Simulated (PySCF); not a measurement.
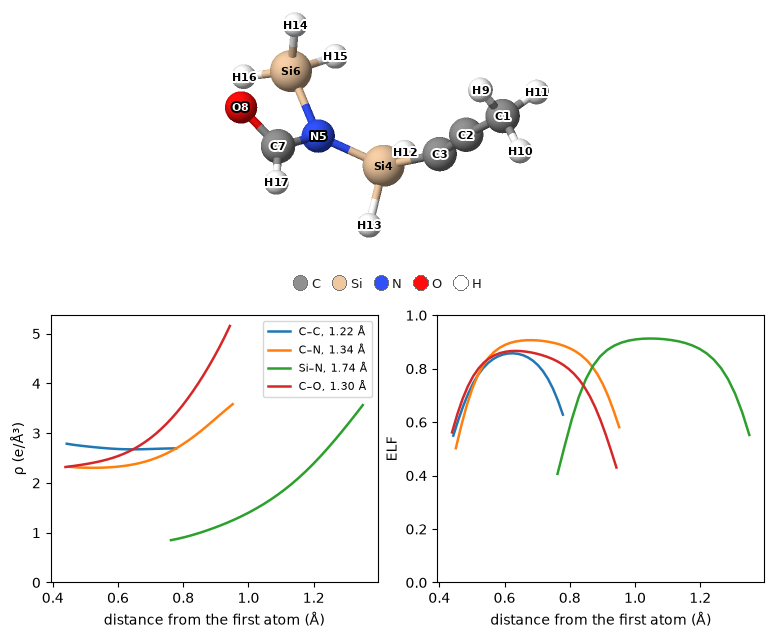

Figure. C₄H₉NOSi₂ (SMILES CC#C[SiH2]N([SiH3])[CH][O-]) (charge −1, doublet). Electron density and ELF along straight lines between neighbouring atoms. The curves leave out the atomic cores. The structure is drawn too.

Geometry: GFN2-xTB.

Theory: UKS B3LYP, pcH-1 on C H N O Si, non-relativistic, mean-field spin-orbit, GIAO (PySCF 2.14.0, density-fitted response routines).

The calculation's input:

```
{"job": {"kind": "epr", "basis": "pcH-1"}, "charge": -1, "multiplicity": 2}
C      3.630337     0.329017     1.153310
C      2.501716     0.026174     0.286763
C      1.645930    -0.263774    -0.535709
Si    -0.002382    -0.517650    -1.321290
N     -1.559169    -0.401871    -0.546988
Si    -2.636646     0.958550    -0.110118
C     -2.063953    -1.242800     0.359483
O     -3.027768    -0.716793     1.056845
H      3.302714     0.459970     2.190745
H      4.372444    -0.476916     1.131750
H      4.116904     1.253566     0.830963
H     -0.105637     0.409433    -2.457173
H      0.004944    -1.962879    -1.712952
H     -2.385808     1.646978     1.157504
H     -2.096735     1.968840    -1.087633
H     -4.000413     0.793470    -0.629337
H     -1.703476    -2.251286     0.522848
```

Command:

```sh
OMP_NUM_THREADS=1 python probes_run.py task.json out
```

Compare the contacts.

C–C (1.22 Å): ρ is about 2.7 e/Å³ halfway; the ELF peaks at about 0.85 between the atoms (a multiple bond).
C–N (1.34 Å): ρ is about 2.4 e/Å³ halfway; the ELF peaks at about 0.90 between the atoms (localised, covalent bonding).
Si–N (1.74 Å): ρ is about 1 e/Å³ halfway; the ELF peaks at about 0.90 between the atoms; a polar covalent bond.
C–O (1.30 Å): the density is about 2.7 e/Å³ at the midpoint; the ELF peaks at about 0.85 between the atoms, as expected for a polar covalent bond.

The PySCF run behind this (17 atoms in its input) took 2.3 min (wall time) on one thread of Arm Neoverse V1, with a peak memory of 1.1 GiB. The host was shared, so the time is rough.
